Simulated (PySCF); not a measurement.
# C₇H₈O₂S: NMR shifts in solvents

Aim: compute the NMR shifts of C₇H₈O₂S (`CS(=O)(=O)c1ccccc1`), and see what a dielectric continuum does where one was used.

Programs: PySCF 2.14.0, with density-fitted response routines of our own. Each step states its level of theory. These are calculated values for one molecule, in the gas phase or a continuum, unless marked as measured. Atoms count from 0, in the outputs and in this text.

### Step 1. Starting geometry

18 atoms, charge 0, multiplicity 1; geometry from: GFN2-xTB. The atoms were then displaced at random by about 0.01 Å, so the start is not that level's minimum.

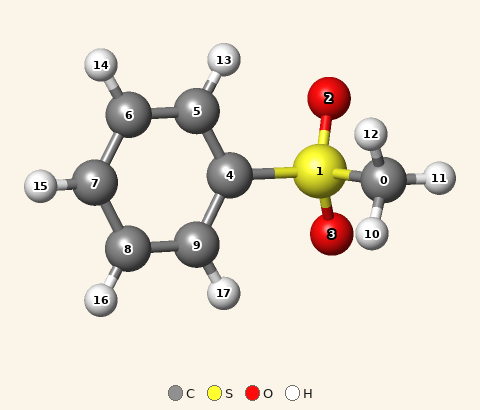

As it starts; carbon grey, sulfur yellow, oxygen red, hydrogen white, atoms numbered.

### Step 2. Geometry optimisation at PBE0-D3(BJ)/def2-SVP

Job settings and geometry (Å):

```
{"job": {"xc": "PBE0", "basis": "def2-SVP", "d3": "d3bj", "grid": 1, "shake": 0.01, "kind": "geom"}, "charge": 0, "multiplicity": 1}
C      2.511070     0.715790     0.710730
S      1.714230    -0.865620     0.317860
O      2.316820    -1.378480    -0.880490
O      1.782840    -1.669080     1.503530
C      0.017460    -0.422590    -0.055150
C     -0.329690    -0.090500    -1.344590
C     -1.620830     0.277390    -1.618470
C     -2.549770     0.334530    -0.601110
C     -2.208060     0.003750     0.721000
C     -0.905140    -0.379460     0.991880
H      1.969380     1.164810     1.567590
H      3.536920     0.556120     0.948450
H      2.375920     1.385150    -0.175910
H      0.408150    -0.159470    -2.107040
H     -1.923880     0.517790    -2.628070
H     -3.583070     0.633040    -0.806160
H     -2.940060     0.040840     1.488740
H     -0.599820    -0.652040     1.981470
```

Started as:

```bash
$ OMP_NUM_THREADS=1 python probes_run.py task.json out
```

This one command runs all jobs of the session in turn.

The program printed:

```text
step   0  E = -819.09240428  max force = 0.044225
step   1  E = -819.09896931  max force = 0.012760
step   2  E = -819.10002139  max force = 0.003848
step   3  E = -819.10004482  max force = 0.007247
step   4  E = -819.10030073  max force = 0.001815
step   5  E = -819.10027589  max force = 0.002794
step   6  E = -819.10034103  max force = 0.000999
step   7  E = -819.10038168  max force = 0.000347
step   8  E = -819.10041017  max force = 0.000948
step   9  E = -819.10042455  max force = 0.001227
step  10  E = -819.10043076  max force = 0.000706
step  11  E = -819.10043211  max force = 0.000950
step  12  E = -819.10043813  max force = 0.000210
optimisation converged
```

Run time: 3.4 min. Hardware: 1 thread of Intel Xeon Platinum 8488C, shared host; peak memory 0.88 GiB.

Relaxation path:

| step | energy from step 0 (eV) | largest force component (eV/Å) |
| --- | --- | --- |
| 0 | 0.0000 | 2.2741 |
| 1 | -0.1786 | 0.6561 |
| 2 | -0.2073 | 0.1979 |
| 3 | -0.2079 | 0.3727 |
| 4 | -0.2149 | 0.0933 |
| 5 | -0.2142 | 0.1437 |
| 6 | -0.2160 | 0.0514 |
| 7 | -0.2171 | 0.0178 |
| 8 | -0.2179 | 0.0487 |
| 9 | -0.2182 | 0.0631 |
| 10 | -0.2184 | 0.0363 |
| 11 | -0.2184 | 0.0489 |
| 12 | -0.2186 | 0.0108 |

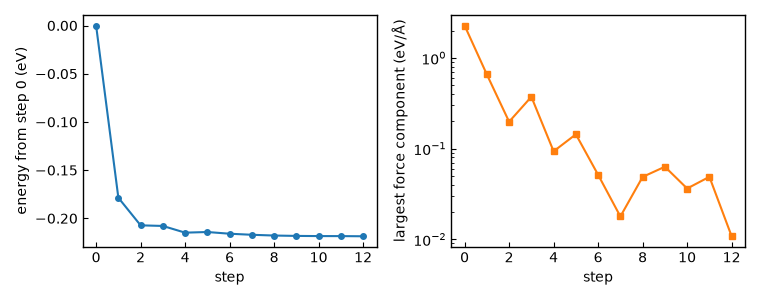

Energy and largest force along the relaxation.

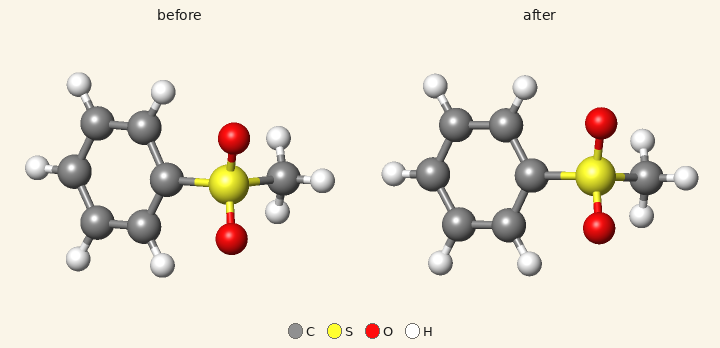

The geometry before (left) and after (right).

Distances of close pairs at the start and the end, largest changes first:

| bond | before (Å) | after (Å) | change (Å) |
| --- | --- | --- | --- |
| C0–H11 | 1.065 | 1.099 | +0.034 |
| C8–H16 | 1.061 | 1.092 | +0.031 |
| C5–H13 | 1.063 | 1.092 | +0.029 |
| C0–S1 | 1.814 | 1.785 | -0.029 |
| S1–O3 | 1.434 | 1.461 | +0.027 |
| S1–O2 | 1.436 | 1.460 | +0.024 |
| C5–C6 | 1.370 | 1.393 | +0.022 |
| C0–H12 | 1.119 | 1.097 | -0.022 |

The final coordinates are the input of the step that follows.

| at the end point | value |
| --- | --- |
| point group (found at 0.08 Å tolerance) | C1 |
| rotational constants (GHz, main isotopes) | 2.518, 0.826, 0.725 |
| dipole moment (D) | 4.89 |

### Step 3. NMR shieldings: PBE0/pcSseg-1 in acetonitrile

Job settings and geometry (Å):

```
{"job": {"kind": "nmr", "xc": "PBE0", "basis": "pcSseg-1", "solvent": "acetonitrile", "pop": true}, "charge": 0, "multiplicity": 1}
C      2.469352     0.877581     0.670770
S      1.720277    -0.733347     0.497477
O      2.374720    -1.392909    -0.629175
O      1.692086    -1.342187     1.825221
C      0.038372    -0.378768     0.020057
C     -0.256078    -0.166749    -1.325633
C     -1.571548     0.111038    -1.688230
C     -2.569785     0.157785    -0.713772
C     -2.261726    -0.078115     0.626203
C     -0.948008    -0.350282     1.002281
H      1.943136     1.441082     1.450797
H      3.507047     0.675694     0.970796
H      2.442250     1.396702    -0.295013
H      0.539095    -0.241297    -2.070749
H     -1.822178     0.280520    -2.737828
H     -3.601302     0.371083    -1.003859
H     -3.050131    -0.058160     1.381923
H     -0.675121    -0.560088     2.038690
```

With the program's defaults for keys left out, this is: GIAO PBE0/pcSseg-1 NMR shielding, non-relativistic, IEF-PCM acetonitrile.

The program printed:

```text
coarse grid: 16360 points
cycle   1  E = -819.1571990321  dE =  2.217e+00  |g| = 1.123e+00  |ddm| = 4.348e+00
cycle   2  E = -818.6506617719  dE =  5.065e-01  |g| = 2.004e+00  |ddm| = 3.045e+00
cycle   3  E = -819.3798804413  dE = -7.292e-01  |g| = 1.691e-01  |ddm| = 2.221e+00
cycle   4  E = -819.3860513599  dE = -6.171e-03  |g| = 7.267e-02  |ddm| = 2.332e-01
cycle   5  E = -819.3872802480  dE = -1.229e-03  |g| = 2.294e-02  |ddm| = 7.719e-02
cycle   6  E = -819.3874147621  dE = -1.345e-04  |g| = 4.052e-03  |ddm| = 2.157e-02
cycle   7  E = -819.3874187881  dE = -4.026e-06  |g| = 1.181e-03  |ddm| = 5.055e-03
final grid: 155600 points
cycle   8  E = -819.4704761489  dE = -2.738e-05  |g| = 1.209e-02  |ddm| = 5.017e-02
cycle   9  E = -819.4704489139  dE =  2.723e-05  |g| = 1.693e-02  |ddm| = 2.854e-02
cycle  10  E = -819.4705071844  dE = -5.827e-05  |g| = 2.417e-03  |ddm| = 1.724e-02
cycle  11  E = -819.4705082906  dE = -1.106e-06  |g| = 2.291e-04  |ddm| = 2.158e-03
cycle  12  E = -819.4705082982  dE = -7.598e-09  |g| = 1.459e-04  |ddm| = 3.488e-04
cycle  13  E = -819.4705083038  dE = -5.567e-09  |g| = 2.934e-05  |ddm| = 1.556e-04
cycle  14  E = -819.4705083040  dE = -2.090e-10  |g| = 5.047e-06  |ddm| = 3.142e-05
converged SCF energy = -819.4705083040

GIAO shielding tensors (ppm)
atom      isotropic    diamagn.    paramagn.     s11        s22        s33       span
  0 C      134.286     254.912    -120.626    105.180    115.536    182.141     76.961
  1 S      196.027    1052.204    -856.177     34.382    200.739    352.962    318.580
  2 O      140.885     401.267    -260.382     84.114    133.056    205.484    121.371
  3 O      145.796     401.496    -255.700     88.317    138.779    210.292    121.975
  4 C       37.573     273.599    -236.025    -41.138     23.781    130.076    171.213
  5 C       50.948     251.479    -200.531    -51.364     24.810    179.399    230.763
  6 C       48.731     254.675    -205.944    -59.666     28.265    177.595    237.261
  7 C       43.550     254.385    -210.835    -69.231     21.547    178.333    247.564
  8 C       49.076     254.637    -205.561    -58.712     28.299    177.642    236.354
  9 C       51.063     251.151    -200.088    -51.564     24.647    180.106    231.669
 10 H       28.498      30.464      -1.966     24.949     27.315     33.230      8.282
 11 H       27.997      25.500       2.496     24.928     25.825     33.238      8.310
 12 H       28.363      30.511      -2.148     24.593     27.424     33.073      8.479
 13 H       23.108      33.189     -10.081     18.773     22.050     28.502      9.729
 14 H       23.284      29.926      -6.641     19.537     23.981     26.336      6.799
 15 H       23.197      29.008      -5.811     19.777     23.787     26.028      6.251
 16 H       23.296      29.828      -6.532     19.502     24.056     26.331      6.828
 17 H       23.083      33.332     -10.249     18.570     22.055     28.624     10.054
```

Run time: 42 s. Hardware: 1 thread of Intel Xeon Platinum 8488C, shared host; peak memory 1.2 GiB.

Shifts follow as δ = σ(reference) − σ, with reference shieldings (ppm) from runs at the same level and on the same kind of geometry: 1H TMS 31.24, 13C TMS 185.5, 17O H2O 343.0, 33S CS2 495. The references are single molecules in the same continuum, so shifts against H2O, NH3, PH3, H3PO4 or CFCl3 are not on the usual liquid scales and can be off by tens of ppm. Atoms listed in one row are averaged.

| atoms | environment | σ (ppm) | δ (ppm) |
| --- | --- | --- | --- |
| C4 | aromatic carbon bearing sulfur | 37.6 | 147.9 |
| C7 | aromatic CH | 43.5 | 141.9 |
| C6, C8 | aromatic CH | 48.9 | 136.6 |
| C5, C9 | aromatic CH | 51.0 | 134.5 |
| C0 | methyl carbon bonded to S | 134.3 | 51.2 |
| H13, H17 | hydrogen on an aromatic CH | 23.10 | 8.14 |
| H15 | hydrogen on an aromatic CH | 23.20 | 8.04 |
| H14, H16 | hydrogen on an aromatic CH | 23.29 | 7.95 |
| H10, H11, H12 | hydrogen on a methyl carbon bonded to S | 28.29 | 2.95 |
| S1 | sulfone sulfur | 196 | 299 |
| O2, O3 | S=O oxygen | 143.3 | 199.7 |

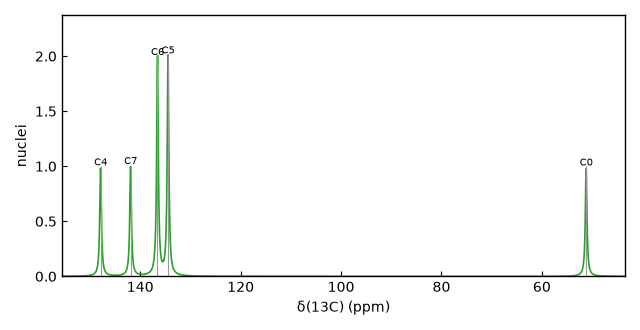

13C lines at the computed shifts, without couplings. Lines are broadened to a width of 0.39 ppm (Lorentzian).

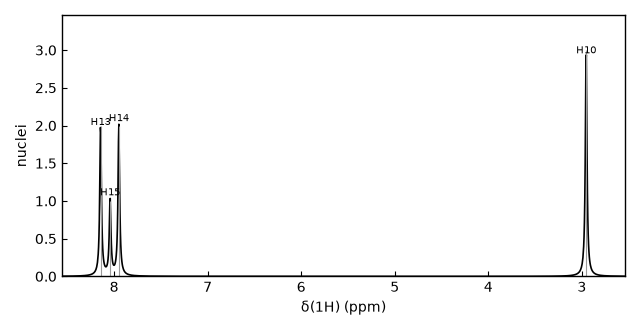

1H lines at the computed shifts, without couplings. Lines are broadened to a width of 0.02 ppm (Lorentzian).

Charges from the same density, by scheme (e):

| atoms | Mulliken | IAO | Hirshfeld | ESP fit |
| --- | --- | --- | --- | --- |
| C0 | -0.35 | -0.62 | -0.11 | -0.54 |
| S1 | 1.06 | 1.98 | 0.51 | 1.05 |
| O2, O3 | -0.59 | -0.92 | -0.35 | -0.60 |
| C4 | -0.52 | -0.25 | -0.04 | -0.08 |
| C5, C9 | 0.05 | -0.14 | -0.04 | -0.14 |
| C6, C8 | -0.09 | -0.15 | -0.04 | -0.15 |
| C7 | -0.07 | -0.14 | -0.03 | -0.12 |

Hirshfeld charges:

C0 -0.11; S1 0.51; O2 -0.36; O3 -0.35; C4 -0.04; C5 -0.04; C6 -0.04; C7 -0.03; C8 -0.04; C9 -0.04; H10 0.07; H11 0.07; H12 0.07; H13 0.06; H14 0.07; H15 0.07; H16 0.07; H17 0.06

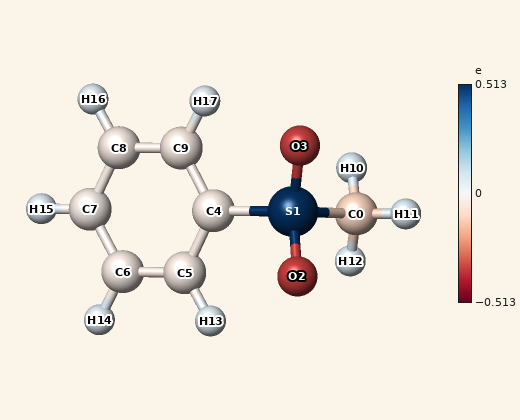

Hirshfeld charges, as colours on the atoms.

Mayer bond orders: C0–S1 0.94, S1–O2 1.67, S1–O3 1.67, S1–C4 0.90, C4–C5 1.35, C5–C6 1.43, C6–C7 1.42, C7–C8 1.43, C8–C9 1.42, C9–C4 1.37.

Ring of atoms C4, C5, C6, C7, C8, C9: NICS(0) -9.2, NICS(1) -11.7, NICS(1)zz -28.9 ppm (means of both faces).

### Step 4. Shielding tensors: PBE0/pcSseg-1 in benzene

The job, as its differences from that of step 3:

```diff
@@ -1,2 +1,2 @@
-{"job": {"kind": "nmr", "xc": "PBE0", "basis": "pcSseg-1", "solvent": "acetonitrile", "pop": true}, "charge": 0, "multiplicity": 1}
+{"job": {"kind": "nmr", "xc": "PBE0", "basis": "pcSseg-1", "solvent": "benzene", "pop": false}, "charge": 0, "multiplicity": 1}
 C      2.469352     0.877581     0.670770
```

Method: GIAO PBE0/pcSseg-1 NMR shielding, non-relativistic, IEF-PCM benzene.

The program printed:

```text
coarse grid: 16360 points
cycle   1  E = -819.1401942275  dE =  2.234e+00  |g| = 1.134e+00  |ddm| = 4.348e+00
cycle   2  E = -818.5532223405  dE =  5.870e-01  |g| = 2.114e+00  |ddm| = 3.365e+00
cycle   3  E = -819.3685775202  dE = -8.154e-01  |g| = 1.907e-01  |ddm| = 2.508e+00
cycle   4  E = -819.3763319220  dE = -7.754e-03  |g| = 8.450e-02  |ddm| = 2.803e-01
cycle   5  E = -819.3779793128  dE = -1.647e-03  |g| = 2.948e-02  |ddm| = 9.647e-02
cycle   6  E = -819.3782061859  dE = -2.269e-04  |g| = 4.643e-03  |ddm| = 2.833e-02
cycle   7  E = -819.3782114248  dE = -5.239e-06  |g| = 1.377e-03  |ddm| = 6.122e-03
final grid: 155600 points
cycle   8  E = -819.4612985161  dE = -2.607e-05  |g| = 1.240e-02  |ddm| = 4.956e-02
cycle   9  E = -819.4612652511  dE =  3.327e-05  |g| = 1.791e-02  |ddm| = 3.117e-02
cycle  10  E = -819.4613309595  dE = -6.571e-05  |g| = 2.637e-03  |ddm| = 1.947e-02
cycle  11  E = -819.4613322695  dE = -1.310e-06  |g| = 2.750e-04  |ddm| = 2.419e-03
cycle  12  E = -819.4613322805  dE = -1.094e-08  |g| = 1.795e-04  |ddm| = 4.314e-04
cycle  13  E = -819.4613322891  dE = -8.632e-09  |g| = 3.088e-05  |ddm| = 1.924e-04
cycle  14  E = -819.4613322893  dE = -2.285e-10  |g| = 5.954e-06  |ddm| = 3.491e-05
converged SCF energy = -819.4613322893

GIAO shielding tensors (ppm)
atom      isotropic    diamagn.    paramagn.     s11        s22        s33       span
  0 C      134.748     255.275    -120.527    106.698    116.250    181.297     74.599
  1 S      200.940    1051.917    -850.977     32.122    199.698    371.000    338.877
  2 O      132.449     400.540    -268.091     75.267    127.070    195.010    119.743
  3 O      137.715     400.798    -263.083     80.151    133.331    199.664    119.513
  4 C       36.830     273.134    -236.304    -42.137     21.138    131.490    173.626
  5 C       50.904     251.694    -200.790    -51.579     25.422    178.869    230.447
  6 C       49.439     254.951    -205.512    -59.160     30.822    176.655    235.815
  7 C       44.755     254.469    -209.714    -67.878     24.824    177.320    245.198
  8 C       49.631     254.932    -205.301    -58.435     30.615    176.712    235.146
  9 C       50.806     251.263    -200.457    -51.850     24.536    179.732    231.582
 10 H       28.743      30.810      -2.067     25.250     27.625     33.354      8.104
 11 H       28.130      25.810       2.320     25.138     26.059     33.193      8.056
 12 H       28.623      30.880      -2.257     24.912     27.751     33.205      8.292
 13 H       23.170      33.259     -10.089     18.876     22.103     28.531      9.655
 14 H       23.470      30.070      -6.601     19.772     24.128     26.509      6.737
 15 H       23.405      29.116      -5.711     20.023     23.955     26.237      6.215
 16 H       23.471      29.969      -6.498     19.732     24.189     26.491      6.759
 17 H       23.101      33.346     -10.244     18.624     22.071     28.609      9.985
```

Run time: 40 s. Hardware: 1 thread of Intel Xeon Platinum 8488C, shared host; peak memory 1.2 GiB.

Key values: δ C4 148.0, C7 140.1, C6 135.3, C5 134.0, H13 8.12, H15 7.85 ppm (means over like atoms).

(Continued in part 2 of 2.)
